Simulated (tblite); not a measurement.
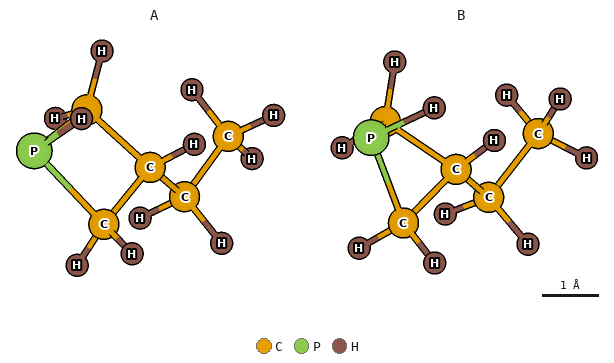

Two geometries of C₅H₁₁P, drawn at one scale. One is the start of a relaxation, the other its converged end. The picture is a ball-and-stick view, seen from a free direction.

Level of theory: GFN2-xTB geometry optimisation, gas phase in tblite. 

> Which geometry has the lower energy?

Structure A is the relaxed one. An H atom moves most after the best rigid fit: 0.84 Å. By element the largest moves are H 0.84 Å, P 0.66 Å, C 0.27 Å. Some distances before and after: H–P 1.449 → 1.406 Å, C–H 1.115 → 1.087 Å, C–C 1.497 → 1.523 Å, C–C 1.536 → 1.524 Å. Bond angles that change, for instance: C–P–H 109.6° → 93.8°, C–P–H 108.2° → 93.9°, C–C–C 83.8° → 95.7°. Groups turn about C–C by about 30°, C–C by about 25°, C–C by about 25°. The energy falls by 1.613 eV in 75 geometry steps.
